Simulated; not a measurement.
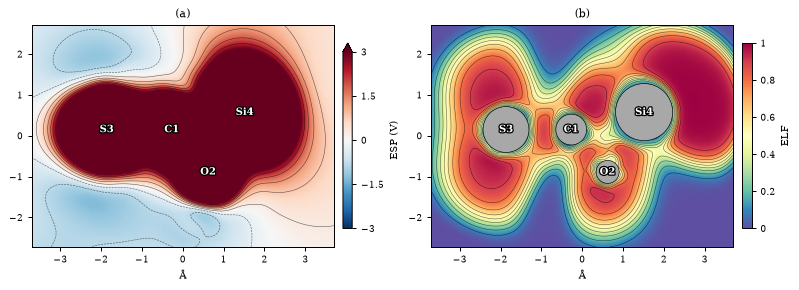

Figure. COSSi (SMILES S=C1O[Si]1). (a) molecular electrostatic potential; (b) ELF on the molecular plane. Grey discs cover the atomic cores in the ELF map.

Geometry: PBE0-D4/def2-TZVP.

Computed with isolated molecule in a Gaussian basis; Kohn-Sham density functional theory, functional PBE0.

```xyz
4

C    -0.2570    0.4753    0.5454
O    -1.0016    1.0235   -0.4631
S     0.5574    1.1651    1.7332
Si   -1.0474   -0.6817   -0.6393
```

Q: What does the map show?

A: The section cuts through C, O, S and Si sites. C–O (1.37 Å): the ELF peaks at about 0.85 between the atoms: a shared but strongly polarised pair. C–S (1.60 Å): the ELF peaks at about 0.90 between the atoms, as expected for localised, covalent bonding. Si–O (1.71 Å): the ELF peaks at about 0.85 between the atoms, as expected for a shared but strongly polarised pair. C–Si (1.83 Å): the ELF peaks at about 0.80 between the atoms: a shared electron pair. The ELF also peaks beside O2, S3 and Si4, away from the bonds: lone-pair regions. Outside the dense part of the molecule the potential is most negative (−1.3 V) near S3.

Run time: the run behind this (4 atoms in its input) needed 2.6 s on 2 threads of Arm Neoverse V2. Launch command: `dft run input.yaml --threads 2 --pin off --max-ram 4350MiB --events-out events.jsonl --progress --plain --runs-dir runs`. The host was shared with other jobs. The program was a development build.
